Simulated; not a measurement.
**Molecular dynamics, with input and output: CH$_{6}$BFOS (part 1 of 3)**

CH$_{6}$BFOS, computed with RHF/def2-SVP.

It belongs to a series of runs on one base structure; here: dynamics from the highest image of the converged band. Figures and captions count atoms from 1; the log counts them from 0 in places.

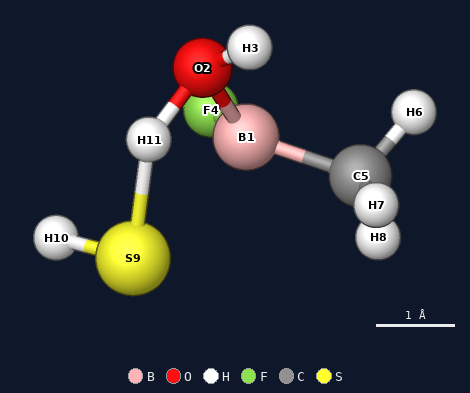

Figure 1. The input geometry (ball-and-stick view, seen at a tilt; atoms are numbered from 1 in the order of the input).

### Input file
```yaml
crystal:
  periodic: [false, false, false]
  atoms:
    - { symbol: B, position_ang: [-0.097692, 0.194074, 0.234713] }
    - { symbol: O, position_ang: [-0.317385, -0.149287, 1.684065] }
    - { symbol: H, position_ang: [-1.160857, -0.533037, 1.887353] }
    - { symbol: F, position_ang: [1.138433, -0.127453, -0.138268] }
    - { symbol: C, position_ang: [-1.314372, 0.00064, -0.750645] }
    - { symbol: H, position_ang: [-1.466356, -1.069286, -0.932224] }
    - { symbol: H, position_ang: [-2.247394, 0.416597, -0.365759] }
    - { symbol: H, position_ang: [-1.108174, 0.469847, -1.713156] }
    - { symbol: S, position_ang: [0.005434, 2.366473, 0.936905] }
    - { symbol: H, position_ang: [1.332359, 2.43242, 1.081958] }
    - { symbol: H, position_ang: [-0.233695, 1.027314, 1.870062] }
basis:
  gaussian: { orbitals: def2-SVP }
hamiltonian:
  xc: hf
md:
  timestep: 0.5
  n_steps: 200
  ensemble: nve
  temperature: 300.0
  initial_velocities: maxwell_boltzmann
  seed: 8656
```

Run on 2 threads of Arm Neoverse V2, 24 GiB of memory available, shared host.

Launch command:
```bash
dft run input.yaml --threads 2 --pin off --max-ram 3072MiB --backend cpu --events-out ev --progress --plain --runs-dir out
```

### Log
```
Engine: dft, aarch64-unknown-linux-gnu
Functional definition: HF
  exchange = exact_x
  correlation = 0
1116 factors; integrals over basis functions are off by at most 3.7e-4 eV
mean field evaluation 1: about -17347.3525 eV, gradient 3.7e1 eV
mean field evaluation 2: about -17347.5047 eV, gradient 3.8e1 eV
mean field evaluation 4: about -17350.6784 eV, gradient 3.6e0 eV
mean field evaluation 8: about -17350.7274 eV, gradient 2.3e-4 eV
mean field -17350.72739665 eV, -637.6274710814 hartree, gradient 2.7e-5 eV, S^2 0.000000; 0 other end points of the search recorded, 0 dependent functions left out
the calculation of the forces begins
reference -17350.72739665 eV, -637.6274710814 hartree; 25, 25 occupied and 79, 79 virtual orbitals, 1116 factors
md step     0: t =     0.00 fs  T =   300.0 K  F+E_penalty+E_count = -17350.72739665 eV  E_kin = 0.349002 eV  conserved = -17350.37839465 eV  (35 SCF iters)
these checks for a lower state are left out or cut short: starts, cluster_reference, orbital_swaps, neighbouring_geometries, increment
1116 factors; integrals over basis functions are off by at most 3.8e-4 eV
mean field evaluation 16: about -17350.7165 eV, gradient 8.5e-3 eV
mean field -17350.71647662 eV, -637.6270697777 hartree, gradient 2.4e-5 eV, S^2 0.000000; 0 other end points of the search recorded, 0 dependent functions left out
the calculation of the forces begins
reference -17350.71647662 eV, -637.6270697777 hartree; 25, 25 occupied and 79, 79 virtual orbitals, 1116 factors
md step     1: t =     0.50 fs  T =   290.8 K  F+E_penalty+E_count = -17350.71647662 eV  E_kin = 0.338305 eV  conserved = -17350.37817183 eV  (37 SCF iters)
[... from here on the SCF iterations and repeated set-up lines of each step are left out, up to the last step ...]
md step     2: t =     1.00 fs  T =   266.0 K  F+E_penalty+E_count = -17350.68687777 eV  E_kin = 0.309418 eV  conserved = -17350.37745992 eV  (37 SCF iters)
md step     3: t =     1.50 fs  T =   234.8 K  F+E_penalty+E_count = -17350.64978847 eV  E_kin = 0.273206 eV  conserved = -17350.37658295 eV  (37 SCF iters)
md step     4: t =     2.00 fs  T =   208.7 K  F+E_penalty+E_count = -17350.61879152 eV  E_kin = 0.242801 eV  conserved = -17350.37599073 eV  (37 SCF iters)
md step     5: t =     2.50 fs  T =   195.2 K  F+E_penalty+E_count = -17350.60307952 eV  E_kin = 0.227136 eV  conserved = -17350.37594378 eV  (37 SCF iters)
md step     6: t =     3.00 fs  T =   195.3 K  F+E_penalty+E_count = -17350.60353061 eV  E_kin = 0.227196 eV  conserved = -17350.37633456 eV  (37 SCF iters)
md step     7: t =     3.50 fs  T =   204.1 K  F+E_penalty+E_count = -17350.61423458 eV  E_kin = 0.237412 eV  conserved = -17350.37682216 eV  (37 SCF iters)
md step     8: t =     4.00 fs  T =   215.3 K  F+E_penalty+E_count = -17350.62757317 eV  E_kin = 0.250461 eV  conserved = -17350.37711222 eV  (37 SCF iters)
md step     9: t =     4.50 fs  T =   224.9 K  F+E_penalty+E_count = -17350.63878700 eV  E_kin = 0.261675 eV  conserved = -17350.37711245 eV  (37 SCF iters)
md step    10: t =     5.00 fs  T =   232.7 K  F+E_penalty+E_count = -17350.64759404 eV  E_kin = 0.270688 eV  conserved = -17350.37690600 eV  (37 SCF iters)
md step    11: t =     5.50 fs  T =   241.1 K  F+E_penalty+E_count = -17350.65708704 eV  E_kin = 0.280438 eV  conserved = -17350.37664953 eV  (37 SCF iters)
md step    12: t =     6.00 fs  T =   253.5 K  F+E_penalty+E_count = -17350.67138988 eV  E_kin = 0.294900 eV  conserved = -17350.37649006 eV  (36 SCF iters)
md step    13: t =     6.50 fs  T =   272.4 K  F+E_penalty+E_count = -17350.69337188 eV  E_kin = 0.316845 eV  conserved = -17350.37652718 eV  (37 SCF iters)
md step    14: t =     7.00 fs  T =   297.7 K  F+E_penalty+E_count = -17350.72310912 eV  E_kin = 0.346319 eV  conserved = -17350.37679012 eV  (36 SCF iters)
md step    15: t =     7.50 fs  T =   326.9 K  F+E_penalty+E_count = -17350.75749196 eV  E_kin = 0.380284 eV  conserved = -17350.37720780 eV  (36 SCF iters)
md step    16: t =     8.00 fs  T =   355.7 K  F+E_penalty+E_count = -17350.79140159 eV  E_kin = 0.413818 eV  conserved = -17350.37758373 eV  (35 SCF iters)
md step    17: t =     8.50 fs  T =   380.8 K  F+E_penalty+E_count = -17350.82069024 eV  E_kin = 0.443045 eV  conserved = -17350.37764517 eV  (36 SCF iters)
md step    18: t =     9.00 fs  T =   402.9 K  F+E_penalty+E_count = -17350.84600450 eV  E_kin = 0.468754 eV  conserved = -17350.37725047 eV  (37 SCF iters)
md step    19: t =     9.50 fs  T =   427.8 K  F+E_penalty+E_count = -17350.87434990 eV  E_kin = 0.497689 eV  conserved = -17350.37666059 eV  (58 SCF iters)
md step    20: t =    10.00 fs  T =   462.7 K  F+E_penalty+E_count = -17350.91479971 eV  E_kin = 0.538297 eV  conserved = -17350.37650302 eV  (36 SCF iters)
md step    21: t =    10.50 fs  T =   509.1 K  F+E_penalty+E_count = -17350.96943030 eV  E_kin = 0.592236 eV  conserved = -17350.37719383 eV  (36 SCF iters)
md step    22: t =    11.00 fs  T =   558.2 K  F+E_penalty+E_count = -17351.02772766 eV  E_kin = 0.649339 eV  conserved = -17350.37838841 eV  (37 SCF iters)
md step    23: t =    11.50 fs  T =   595.3 K  F+E_penalty+E_count = -17351.07179630 eV  E_kin = 0.692549 eV  conserved = -17350.37924704 eV  (36 SCF iters)
md step    24: t =    12.00 fs  T =   609.7 K  F+E_penalty+E_count = -17351.08856750 eV  E_kin = 0.709344 eV  conserved = -17350.37922311 eV  (36 SCF iters)
md step    25: t =    12.50 fs  T =   601.4 K  F+E_penalty+E_count = -17351.07804134 eV  E_kin = 0.699616 eV  conserved = -17350.37842495 eV  (36 SCF iters)
md step    26: t =    13.00 fs  T =   580.0 K  F+E_penalty+E_count = -17351.05211197 eV  E_kin = 0.674771 eV  conserved = -17350.37734064 eV  (37 SCF iters)
md step    27: t =    13.50 fs  T =   559.6 K  F+E_penalty+E_count = -17351.02746976 eV  E_kin = 0.651045 eV  conserved = -17350.37642435 eV  (37 SCF iters)
md step    28: t =    14.00 fs  T =   552.4 K  F+E_penalty+E_count = -17351.01855473 eV  E_kin = 0.642639 eV  conserved = -17350.37591576 eV  (37 SCF iters)
md step    29: t =    14.50 fs  T =   565.3 K  F+E_penalty+E_count = -17351.03352007 eV  E_kin = 0.657638 eV  conserved = -17350.37588174 eV  (37 SCF iters)
md step    30: t =    15.00 fs  T =   598.8 K  F+E_penalty+E_count = -17351.07291857 eV  E_kin = 0.696611 eV  conserved = -17350.37630785 eV  (37 SCF iters)
md step    31: t =    15.50 fs  T =   647.1 K  F+E_penalty+E_count = -17351.12991451 eV  E_kin = 0.752791 eV  conserved = -17350.37712309 eV  (37 SCF iters)
md step    32: t =    16.00 fs  T =   699.3 K  F+E_penalty+E_count = -17351.19165560 eV  E_kin = 0.813510 eV  conserved = -17350.37814566 eV  (37 SCF iters)
md step    33: t =    16.50 fs  T =   742.3 K  F+E_penalty+E_count = -17351.24250258 eV  E_kin = 0.863489 eV  conserved = -17350.37901335 eV  (36 SCF iters)
md step    34: t =    17.00 fs  T =   765.7 K  F+E_penalty+E_count = -17351.26993720 eV  E_kin = 0.890723 eV  conserved = -17350.37921456 eV  (36 SCF iters)
md step    35: t =    17.50 fs  T =   768.4 K  F+E_penalty+E_count = -17351.27230225 eV  E_kin = 0.893929 eV  conserved = -17350.37837295 eV  (36 SCF iters)
md step    36: t =    18.00 fs  T =   762.4 K  F+E_penalty+E_count = -17351.26374297 eV  E_kin = 0.886950 eV  conserved = -17350.37679314 eV  (35 SCF iters)
md step    37: t =    18.50 fs  T =   767.6 K  F+E_penalty+E_count = -17351.26861290 eV  E_kin = 0.892929 eV  conserved = -17350.37568436 eV  (36 SCF iters)
md step    38: t =    19.00 fs  T =   797.0 K  F+E_penalty+E_count = -17351.30335174 eV  E_kin = 0.927148 eV  conserved = -17350.37620358 eV  (36 SCF iters)
md step    39: t =    19.50 fs  T =   844.2 K  F+E_penalty+E_count = -17351.36016579 eV  E_kin = 0.982124 eV  conserved = -17350.37804219 eV  (36 SCF iters)
md step    40: t =    20.00 fs  T =   887.0 K  F+E_penalty+E_count = -17351.41160897 eV  E_kin = 1.031927 eV  conserved = -17350.37968212 eV  (35 SCF iters)
md step    41: t =    20.50 fs  T =   904.6 K  F+E_penalty+E_count = -17351.43241381 eV  E_kin = 1.052380 eV  conserved = -17350.38003426 eV  (35 SCF iters)
md step    42: t =    21.00 fs  T =   891.3 K  F+E_penalty+E_count = -17351.41610083 eV  E_kin = 1.036935 eV  conserved = -17350.37916593 eV  (36 SCF iters)
md step    43: t =    21.50 fs  T =   857.3 K  F+E_penalty+E_count = -17351.37504794 eV  E_kin = 0.997280 eV  conserved = -17350.37776834 eV  (36 SCF iters)
md step    44: t =    22.00 fs  T =   820.0 K  F+E_penalty+E_count = -17351.33048858 eV  E_kin = 0.953971 eV  conserved = -17350.37651797 eV  (36 SCF iters)
md step    45: t =    22.50 fs  T =   796.0 K  F+E_penalty+E_count = -17351.30188365 eV  E_kin = 0.926039 eV  conserved = -17350.37584434 eV  (36 SCF iters)
md step    46: t =    23.00 fs  T =   794.2 K  F+E_penalty+E_count = -17351.29983198 eV  E_kin = 0.923905 eV  conserved = -17350.37592672 eV  (35 SCF iters)
md step    47: t =    23.50 fs  T =   813.4 K  F+E_penalty+E_count = -17351.32303025 eV  E_kin = 0.946307 eV  conserved = -17350.37672278 eV  (36 SCF iters)
md step    48: t =    24.00 fs  T =   843.3 K  F+E_penalty+E_count = -17351.35897391 eV  E_kin = 0.980993 eV  conserved = -17350.37798106 eV  (36 SCF iters)
md step    49: t =    24.50 fs  T =   867.3 K  F+E_penalty+E_count = -17351.38817726 eV  E_kin = 1.008936 eV  conserved = -17350.37924086 eV  (36 SCF iters)
md step    50: t =    25.00 fs  T =   869.8 K  F+E_penalty+E_count = -17351.39177214 eV  E_kin = 1.011920 eV  conserved = -17350.37985186 eV  (36 SCF iters)
md step    51: t =    25.50 fs  T =   844.6 K  F+E_penalty+E_count = -17351.36174900 eV  E_kin = 0.982569 eV  conserved = -17350.37918006 eV  (36 SCF iters)
md step    52: t =    26.00 fs  T =   801.8 K  F+E_penalty+E_count = -17351.31001943 eV  E_kin = 0.932797 eV  conserved = -17350.37722254 eV  (58 SCF iters)
md step    53: t =    26.50 fs  T =   766.6 K  F+E_penalty+E_count = -17351.26708191 eV  E_kin = 0.891858 eV  conserved = -17350.37522380 eV  (36 SCF iters)
md step    54: t =    27.00 fs  T =   763.2 K  F+E_penalty+E_count = -17351.26280500 eV  E_kin = 0.887853 eV  conserved = -17350.37495231 eV  (35 SCF iters)
md step    55: t =    27.50 fs  T =   794.7 K  F+E_penalty+E_count = -17351.30117816 eV  E_kin = 0.924493 eV  conserved = -17350.37668524 eV  (36 SCF iters)
md step    56: t =    28.00 fs  T =   840.5 K  F+E_penalty+E_count = -17351.35657342 eV  E_kin = 0.977773 eV  conserved = -17350.37880033 eV  (36 SCF iters)
md step    57: t =    28.50 fs  T =   874.2 K  F+E_penalty+E_count = -17351.39669357 eV  E_kin = 1.016950 eV  conserved = -17350.37974390 eV  (34 SCF iters)
md step    58: t =    29.00 fs  T =   882.3 K  F+E_penalty+E_count = -17351.40572622 eV  E_kin = 1.026390 eV  conserved = -17350.37933597 eV  (34 SCF iters)
md step    59: t =    29.50 fs  T =   868.3 K  F+E_penalty+E_count = -17351.38844285 eV  E_kin = 1.010179 eV  conserved = -17350.37826350 eV  (34 SCF iters)
md step    60: t =    30.00 fs  T =   845.4 K  F+E_penalty+E_count = -17351.36073681 eV  E_kin = 0.983521 eV  conserved = -17350.37721601 eV  (33 SCF iters)
md step    61: t =    30.50 fs  T =   827.3 K  F+E_penalty+E_count = -17351.33896677 eV  E_kin = 0.962400 eV  conserved = -17350.37656636 eV  (33 SCF iters)
md step    62: t =    31.00 fs  T =   822.8 K  F+E_penalty+E_count = -17351.33362644 eV  E_kin = 0.957189 eV  conserved = -17350.37643753 eV  (34 SCF iters)
md step    63: t =    31.50 fs  T =   833.9 K  F+E_penalty+E_count = -17351.34696368 eV  E_kin = 0.970131 eV  conserved = -17350.37683230 eV  (34 SCF iters)
md step    64: t =    32.00 fs  T =   855.4 K  F+E_penalty+E_count = -17351.37284266 eV  E_kin = 0.995170 eV  conserved = -17350.37767225 eV  (33 SCF iters)
md step    65: t =    32.50 fs  T =   876.4 K  F+E_penalty+E_count = -17351.39829245 eV  E_kin = 1.019571 eV  conserved = -17350.37872100 eV  (33 SCF iters)
md step    66: t =    33.00 fs  T =   883.9 K  F+E_penalty+E_count = -17351.40776423 eV  E_kin = 1.028295 eV  conserved = -17350.37946966 eV  (34 SCF iters)
md step    67: t =    33.50 fs  T =   870.0 K  F+E_penalty+E_count = -17351.39137458 eV  E_kin = 1.012150 eV  conserved = -17350.37922451 eV  (34 SCF iters)
md step    68: t =    34.00 fs  T =   840.1 K  F+E_penalty+E_count = -17351.35502212 eV  E_kin = 0.977313 eV  conserved = -17350.37770893 eV  (34 SCF iters)
md step    69: t =    34.50 fs  T =   814.2 K  F+E_penalty+E_count = -17351.32306227 eV  E_kin = 0.947170 eV  conserved = -17350.37589206 eV  (33 SCF iters)
md step    70: t =    35.00 fs  T =   814.2 K  F+E_penalty+E_count = -17351.32276135 eV  E_kin = 0.947174 eV  conserved = -17350.37558725 eV  (33 SCF iters)
md step    71: t =    35.50 fs  T =   843.1 K  F+E_penalty+E_count = -17351.35818984 eV  E_kin = 0.980843 eV  conserved = -17350.37734661 eV  (34 SCF iters)
md step    72: t =    36.00 fs  T =   879.5 K  F+E_penalty+E_count = -17351.40277420 eV  E_kin = 1.023204 eV  conserved = -17350.37957061 eV  (34 SCF iters)
md step    73: t =    36.50 fs  T =   895.4 K  F+E_penalty+E_count = -17351.42210340 eV  E_kin = 1.041663 eV  conserved = -17350.38044057 eV  (34 SCF iters)
md step    74: t =    37.00 fs  T =   877.9 K  F+E_penalty+E_count = -17351.40093649 eV  E_kin = 1.021303 eV  conserved = -17350.37963327 eV  (34 SCF iters)
md step    75: t =    37.50 fs  T =   835.2 K  F+E_penalty+E_count = -17351.34960570 eV  E_kin = 0.971659 eV  conserved = -17350.37794669 eV  (34 SCF iters)
md step    76: t =    38.00 fs  T =   787.9 K  F+E_penalty+E_count = -17351.29295693 eV  E_kin = 0.916641 eV  conserved = -17350.37631626 eV  (34 SCF iters)
md step    77: t =    38.50 fs  T =   757.0 K  F+E_penalty+E_count = -17351.25600630 eV  E_kin = 0.880679 eV  conserved = -17350.37532748 eV  (34 SCF iters)
md step    78: t =    39.00 fs  T =   755.6 K  F+E_penalty+E_count = -17351.25423436 eV  E_kin = 0.879012 eV  conserved = -17350.37522263 eV  (34 SCF iters)
md step    79: t =    39.50 fs  T =   785.0 K  F+E_penalty+E_count = -17351.28927110 eV  E_kin = 0.913261 eV  conserved = -17350.37601012 eV  (34 SCF iters)
md step    80: t =    40.00 fs  T =   834.8 K  F+E_penalty+E_count = -17351.34864262 eV  E_kin = 0.971137 eV  conserved = -17350.37750604 eV  (35 SCF iters)
md step    81: t =    40.50 fs  T =   885.2 K  F+E_penalty+E_count = -17351.40900937 eV  E_kin = 1.029736 eV  conserved = -17350.37927373 eV  (34 SCF iters)
md step    82: t =    41.00 fs  T =   913.8 K  F+E_penalty+E_count = -17351.44361598 eV  E_kin = 1.063069 eV  conserved = -17350.38054722 eV  (33 SCF iters)
md step    83: t =    41.50 fs  T =   906.2 K  F+E_penalty+E_count = -17351.43463925 eV  E_kin = 1.054274 eV  conserved = -17350.38036574 eV  (33 SCF iters)
md step    84: t =    42.00 fs  T =   867.5 K  F+E_penalty+E_count = -17351.38743485 eV  E_kin = 1.009147 eV  conserved = -17350.37828812 eV  (35 SCF iters)
md step    85: t =    42.50 fs  T =   825.2 K  F+E_penalty+E_count = -17351.33548194 eV  E_kin = 0.960045 eV  conserved = -17350.37543685 eV  (35 SCF iters)
md step    86: t =    43.00 fs  T =   814.9 K  F+E_penalty+E_count = -17351.32215897 eV  E_kin = 0.947980 eV  conserved = -17350.37417857 eV  (34 SCF iters)
md step    87: t =    43.50 fs  T =   851.6 K  F+E_penalty+E_count = -17351.36631530 eV  E_kin = 0.990700 eV  conserved = -17350.37561523 eV  (56 SCF iters)
md step    88: t =    44.00 fs  T =   918.4 K  F+E_penalty+E_count = -17351.44668994 eV  E_kin = 1.068464 eV  conserved = -17350.37822597 eV  (35 SCF iters)
md step    89: t =    44.50 fs  T =   982.8 K  F+E_penalty+E_count = -17351.52323462 eV  E_kin = 1.143330 eV  conserved = -17350.37990422 eV  (35 SCF iters)
md step    90: t =    45.00 fs  T =  1021.4 K  F+E_penalty+E_count = -17351.56824787 eV  E_kin = 1.188263 eV  conserved = -17350.37998512 eV  (36 SCF iters)
md step    91: t =    45.50 fs  T =  1030.7 K  F+E_penalty+E_count = -17351.57806870 eV  E_kin = 1.199055 eV  conserved = -17350.37901324 eV  (36 SCF iters)
md step    92: t =    46.00 fs  T =  1021.6 K  F+E_penalty+E_count = -17351.56621387 eV  E_kin = 1.188457 eV  conserved = -17350.37775675 eV  (36 SCF iters)
md step    93: t =    46.50 fs  T =  1010.0 K  F+E_penalty+E_count = -17351.55168513 eV  E_kin = 1.174935 eV  conserved = -17350.37675041 eV  (37 SCF iters)
md step    94: t =    47.00 fs  T =  1009.0 K  F+E_penalty+E_count = -17351.55011290 eV  E_kin = 1.173825 eV  conserved = -17350.37628741 eV  (37 SCF iters)
md step    95: t =    47.50 fs  T =  1024.8 K  F+E_penalty+E_count = -17351.56865807 eV  E_kin = 1.192154 eV  conserved = -17350.37650377 eV  (37 SCF iters)
md step    96: t =    48.00 fs  T =  1054.2 K  F+E_penalty+E_count = -17351.60372680 eV  E_kin = 1.226343 eV  conserved = -17350.37738391 eV  (37 SCF iters)
md step    97: t =    48.50 fs  T =  1085.5 K  F+E_penalty+E_count = -17351.64145258 eV  E_kin = 1.262770 eV  conserved = -17350.37868272 eV  (37 SCF iters)
md step    98: t =    49.00 fs  T =  1102.4 K  F+E_penalty+E_count = -17351.66219457 eV  E_kin = 1.282414 eV  conserved = -17350.37978083 eV  (37 SCF iters)
md step    99: t =    49.50 fs  T =  1092.3 K  F+E_penalty+E_count = -17351.65049644 eV  E_kin = 1.270691 eV  conserved = -17350.37980559 eV  (37 SCF iters)
md step   100: t =    50.00 fs  T =  1057.0 K  F+E_penalty+E_count = -17351.60798901 eV  E_kin = 1.229681 eV  conserved = -17350.37830818 eV  (37 SCF iters)
md step   101: t =    50.50 fs  T =  1016.5 K  F+E_penalty+E_count = -17351.55870231 eV  E_kin = 1.182481 eV  conserved = -17350.37622100 eV  (36 SCF iters)
md step   102: t =    51.00 fs  T =   995.9 K  F+E_penalty+E_count = -17351.53412457 eV  E_kin = 1.158622 eV  conserved = -17350.37550219 eV  (37 SCF iters)
md step   103: t =    51.50 fs  T =  1004.0 K  F+E_penalty+E_count = -17351.54494053 eV  E_kin = 1.168014 eV  conserved = -17350.37692616 eV  (37 SCF iters)
md step   104: t =    52.00 fs  T =  1023.9 K  F+E_penalty+E_count = -17351.57020445 eV  E_kin = 1.191175 eV  conserved = -17350.37902912 eV  (37 SCF iters)
md step   105: t =    52.50 fs  T =  1029.7 K  F+E_penalty+E_count = -17351.57792568 eV  E_kin = 1.197943 eV  conserved = -17350.37998299 eV  (37 SCF iters)
md step   106: t =    53.00 fs  T =  1008.0 K  F+E_penalty+E_count = -17351.55202865 eV  E_kin = 1.172664 eV  conserved = -17350.37936494 eV  (37 SCF iters)
md step   107: t =    53.50 fs  T =   964.6 K  F+E_penalty+E_count = -17351.50011219 eV  E_kin = 1.122212 eV  conserved = -17350.37790034 eV  (38 SCF iters)
```

The run behind this (11 atoms in its input) took 4 min of wall time on 2 threads of Arm Neoverse V2. The machine was shared, and the program was a development build.
